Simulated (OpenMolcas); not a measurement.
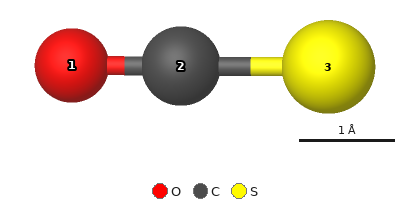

*The input geometry (ball-and-stick view, seen on its broad side; atoms are numbered from 1 in the order of the input).*

Bond lengths as drawn: C–O 1.15 Å and C–S 1.56 Å.

COS (charge +1): single-point calculation (part 1 of 2)

- system: COS, charge +1, multiplicity 2
- method: MRCI/STO-3G (OpenMolcas 26.06)

The geometry is that of the parent species in another charge or spin state. The geometry comes from this level: PBE0-D4/def2-TZVP.

The input
```
* COS MRCI
&GATEWAY
BasLib=$CurrDir
Coord=input.xyz
Basis=STO-3G
Group=NoSym
&SEWARD
&RASSCF
FileOrb=$CurrDir/step2.RasOrb
Spin=2
Nactel=3 0 0
Inactive=13
Ras2=3
OrbListing=Nothing
OrbAppear=Compact
&MOTRA
LumOrb
Frozen=7
&GUGA
Electrons=15
Spin=2
Inactive=6
Active=3
CIAll=1
&MRCI
SDCI
```

File input.xyz
```
3

O      0.921990     0.684410     0.582150
C      0.096740     0.071800     0.061080
S     -1.018720    -0.756210    -0.643230
```

Hardware: 1 thread of Intel Xeon (Sapphire Rapids), 192 GiB of memory available, shared host.

Launch command:
```bash
export MOLCAS_MEM=1860
pymolcas step5.input > step5.log
```

Log
```
--- Start Module: gateway ---

                                              &GATEWAY

                       available to each process: 1.9 GB of memory, 1 thread

 Basis Set     1 Label: O.STO-3G
 Basis set is read from library:.
 basistype.tbl is not found

 Basis Set     2 Label: C.STO-3G
 Basis set is read from library:.
 basistype.tbl is not found

 Basis Set     3 Label: S.STO-3G
 Basis set is read from library:.
 basistype.tbl is not found

++    Symmetry information:
      ---------------------

                    Character Table for C1

                             E
                    a        1  x, y, xy, Rz, z, xz, Ry, yz, Rx, I
--

++    Basis set information:
      ----------------------

      Basis set label: O.STO-3G.........

      Electronic valence basis set:
      ------------------
      Associated Effective Charge   8.000000 au
      Associated Actual Charge      8.000000 au
      Nuclear Model: Point charge

      Shell  nPrim  nBasis  Cartesian Spherical Contaminant
         s       6       2        X
         p       3       1        X

      Basis set label: C.STO-3G.........

      Electronic valence basis set:
      ------------------
      Associated Effective Charge   6.000000 au
      Associated Actual Charge      6.000000 au
      Nuclear Model: Point charge

      Shell  nPrim  nBasis  Cartesian Spherical Contaminant
         s       6       2        X
         p       3       1        X

      Basis set label: S.STO-3G.........

      Electronic valence basis set:
      ------------------
      Associated Effective Charge  16.000000 au
      Associated Actual Charge     16.000000 au
      Nuclear Model: Point charge

      Shell  nPrim  nBasis  Cartesian Spherical Contaminant
         s       9       3        X
         p       6       2        X
--

++    Molecular structure info:
      -------------------------

                    ************************************************
                    **** Cartesian Coordinates / bohr, angstrom ****
                    ************************************************

     Center  Label                x              y              z                     x              y              z
        1      O1               1.742309       1.293347       1.100104              0.921990       0.684410       0.582150
        2      C2               0.182812       0.135682       0.115424              0.096740       0.071800       0.061080
        3      S3              -1.925102      -1.429030      -1.215529             -1.018720      -0.756210      -0.643230

                    ***************************************
                    *    InterNuclear Distances / bohr    *
                    ***************************************

               1 O1            2 C2            3 S3
    1 O1       0.000000
    2 C2       2.177570        0.000000
    3 S3       5.120878        2.943308        0.000000

                    *******************************************
                    *    InterNuclear Distances / angstrom    *
                    *******************************************

               1 O1            2 C2            3 S3
    1 O1       0.000000
    2 C2       1.152320        0.000000
    3 S3       2.709852        1.557531        0.000000

                    **************************************
                    *    Valence Bond Angles / degree    *
                    **************************************
                          Atom centers                 Phi
                      1 O1       2 C2       3 S3       180.00
--

            Nuclear Potential Energy             79.65499587 au

--- Stop Module: gateway /rc=_RC_ALL_IS_WELL_ ---

--- Start Module: seward ---

                                              &SEWARD

                       available to each process: 1.9 GB of memory, 1 thread

               SEWARD will generate:
                  Multipole Moment integrals up to order  2
                  Kinetic Energy integrals
                  Nuclear Attraction integrals (point charge)
                  One-Electron Hamiltonian integrals
                  Velocity integrals
                  Orbital angular momentum around ( -0.5251  -0.3898  -0.3315 )
                  Velocity quadrupole around ( -0.5251  -0.3898  -0.3315 )
                  Two-Electron Repulsion integrals

                   Integrals are discarded if absolute value <: 1.00E-14
                   Integral cutoff threshold is set to       <: 1.00E-16

            Nuclear Potential Energy             79.65499587 au

      Basis set specifications :
      Symmetry species         a
      Basis functions           19

--- Stop Module: seward /rc=_RC_ALL_IS_WELL_ ---

--- Start Module: rasscf ---

                                              &RASSCF

                       available to each process: 1.9 GB of memory, 1 thread

      Header of the ONEINT file:
      --------------------------

      OrdInt status: non-squared

      Cartesian coordinates in angstrom:
      -----------------------------------------------------
      No.  Label        X            Y            Z
      -----------------------------------------------------
       1   O1         0.92199000   0.68441000   0.58215000
       2   C2         0.09674000   0.07180000   0.06108000
       3   S3        -1.01872000  -0.75621000  -0.64323000
      -----------------------------------------------------
      Nuclear repulsion energy =   79.65499587

++    Wave function specifications:
      -----------------------------

      Number of closed shell electrons          26
      Number of electrons in active shells       3
      Max number of holes in RAS1 space          0
      Max nr of electrons in RAS3 space          0
      Number of inactive orbitals               13
      Number of active orbitals                  3
      Number of secondary orbitals               3
      Spin quantum number                      0.5
      State symmetry                             1
--

++    Orbital specifications:
      -----------------------

      Symmetry species                           1
                                                 a
      Frozen orbitals                            0
      Inactive orbitals                         13
      Active orbitals                            3
      RAS1 orbitals                              0
      RAS2 orbitals                              3
      RAS3 orbitals                              0
      Secondary orbitals                         3
      Deleted orbitals                           0
      Number of basis functions                 19
--

++    CI expansion specifications:
      ----------------------------

      Number of CSFs                             8
      Number of determinants                     9
      Number of root(s) required                 1
      Root chosen for geometry opt.              1
      CI root used                               1

      highest root included in the CI            1
      max. size of the explicit Hamiltonian      8
--

++    Optimization specifications:
      ----------------------------

      RASSCF algorithm: Conventional
      Maximum number of macro iterations       200
      Maximum number of SX iterations          100
      Threshold for RASSCF energy            1.000E-08
      Threshold for max MO rotation          1.000E-01
      Threshold for max BLB element          1.000E-04
      Level shift parameter                  5.000E-01
      Make Quasi-Newton update
--

      The MO-coefficients are taken from the file:
      step2.RasOrb
      Title: RASSCF average (pseudo-natural) orbitals

      Total molecular charge    1.00

      ************************************************************************************************************************
      *                                            Wave function control section                                             *
      ************************************************************************************************************************

                                         RASSCF iterations: Energy and convergence statistics
                                         ----------------------------------------------------

          iter iter root      energy       change     param      element    value   shift minimum  type update hh:mm:ss
 Nr of preliminary CI iterations:   1
        1   1    2    1  -504.18563509    0.00E+00  -8.54E-06   10  19 1  2.87E-05   0.32   0.00    SX    NO    0:00:00
        2   1    2    1  -504.18563509   -1.17E-09  -3.00E-06   10  19 1  8.94E-06   0.32   0.00    SX    NO    0:00:00
        3   1    2    1  -504.18563509   -1.28E-10   1.94E-06   10  19 1  7.69E-06   0.32   0.00    SX    NO    0:00:00
        4   1    2    1  -504.18563509   -7.19E-11  -7.70E-07   10  19 1  2.31E-06   0.32   0.00    SX    NO    0:00:00
      Convergence after  4 iterations
        5   1    2    1  -504.18563509   -9.21E-12  -7.70E-07   10  19 1  2.03E-06   0.32   0.00    SX    NO    0:00:00

      ************************************************************************************************************************
                                                      Wave function printout:
                       occupation of active orbitals, and spin coupling of open shells (u,d: Spin up or down)
      ************************************************************************************************************************

      Note: transformation to natural orbitals
      has been made, which may change the order of the CSFs.

      printout of CI-coefficients larger than  0.05 for root  1
      energy=    -504.185635
      conf/sym  111     Coeff  Weight
             1  2u0  -0.96740 0.93586
             4  udu   0.14270 0.02036
             5  02u   0.07376 0.00544
             6  uud   0.08177 0.00669
             8  0u2  -0.16985 0.02885

      Natural orbitals and occupation numbers for root  1
      sym 1:   1.901907   1.003404   0.094689

      ************************************************************************************************************************
      *                                                    Final results                                                     *
      ************************************************************************************************************************

++    Final optimization conditions:
      ------------------------------

      Average CI energy                            -504.18563509
      RASSCF energy for state  1                   -504.18563509
      Super-CI energy                                -0.00000000
      RASSCF energy change                           -0.00000000
      Max change in MO coefficients               9.850E-07
      Max non-diagonal density matrix element    -7.701E-07
      Maximum BLB matrix element                  2.034E-06
      (orbital pair  10,  19 in symmetry   1)
      Norm of electronic gradient            3.632E-06
--

      Final state energy(ies):
      ------------------------

::    RASSCF root number  1 Total energy:   -504.18563509
      Von Neumann Entropy (Root   1) =  0.77658

      Mulliken population analysis for root number:  1
      -----------------------------------------------

++    Molecular charges:
      ------------------

      Mulliken charges per centre
      ---------------------------

                O1      C2      S3
      Total    7.9104  5.7723 15.3173

      N-E      0.0896  0.2277  0.6827

      Total electronic charge=   29.000000

      Total            charge=    1.000000
--

      Expectation values of various properties for root number:  1
      -----------------------------------------------------------

++    Molecular properties:
      ---------------------

      Charge (e):
                      =    1.0000
      Dipole Moment (debye):
      Origin of the operator (angstrom)=   -0.2779   -0.2063   -0.1754
                   X= -3.8878E-01               Y= -2.8862E-01               Z= -2.4548E-01           Total=  5.4288E-01
      Center of Charge (angstrom)
                     X=   -0.35880463               Y=   -0.26635136               Z=   -0.22655438
      Quadrupole Moment (debye*angstrom):
      Origin of the operator (angstrom)=   -0.2779   -0.2063   -0.1754
                  XX= -1.6857E+01              XY=  1.3880E+00              XZ=  4.9371E-01              YY= -1.7978E+01
                  YZ=  6.9691E-01              ZZ= -1.7116E+01
      In traceless form (debye*angstrom)
                  XX=  6.8990E-01              XY=  2.0820E+00              XZ=  7.4057E-01              YY= -9.9104E-01
                  YZ=  1.0454E+00              ZZ=  3.0114E-01
--

      Mulliken spin population analysis for root number:  1
      ---------------------------------------------------

++    Molecular charges:
      ------------------

      Mulliken spin population per centre
      ---------------------------

                O1      C2      S3
      Total    0.2769 -0.1289  0.8520

      Total electronic spin=    1.000000
--

      Average orbitals are written to the RASORB file
      Natural orbitals for root   1 are written to the RASORB.1 file
      Spin density orbitals for root   1 are written to the SPDORB.1 file

--- Stop Module: rasscf /rc=_RC_ALL_IS_WELL_ ---

--- Start Module: motra ---

                                               &MOTRA

                       available to each process: 1.9 GB of memory, 1 thread

      *** WARNING: Default frozen orbitals is overwritten by user input.
      *** Default values:   7

      Header of the integral files:

      Header of MO coefficients source file:
      * RASSCF average (pseudo-natural) orbitals

      Cartesian coordinates in angstrom:
      -----------------------------------------------------
      No.  Label        X            Y            Z
      -----------------------------------------------------
       1   O1         0.92199000   0.68441000   0.58215000
       2   C2         0.09674000   0.07180000   0.06108000
       3   S3        -1.01872000  -0.75621000  -0.64323000
      -----------------------------------------------------
      Nuclear repulsion energy =   79.65499587

      Orbital specifications:
      -----------------------

      Symmetry species:              1
      Number of basis functions:    19
      Frozen orbitals:               7
      Deleted orbitals:              0
      Number of orbitals used:      12

       SYMMETRY  BASIS FUNCTIONS       ORBITALS      INTEGRALS   CPU(SEC)  I/O(SEC)
        1 1 1 1   19  19  19  19    12  12  12  12        3081       0.00      0.00

       TOTAL CPU TIME(SEC)    0.01TOTAL I/O TIME(SEC)    0.00

--- Stop Module: motra /rc=_RC_ALL_IS_WELL_ ---

--- Start Module: guga ---

                                               &GUGA

                       available to each process: 1.9 GB of memory, 1 thread

      ************************************************************************************************************************
      *                                                        Title:                                                        *
      *                                                 (No title was given)                                                 *
      ************************************************************************************************************************

      ALL SINGLE AND DOUBLE REPLACEMENTS

      NUMBER OF ELECTRONS IN CI        15
      TOTAL SPIN QUANTUM NUMBER      0.50
```

The OpenMolcas run behind this (3 atoms in its input) took 2.6 s (wall time) on one thread of Intel Xeon Platinum 8488C (Sapphire Rapids). The machine was shared with other jobs, which can slow a run.
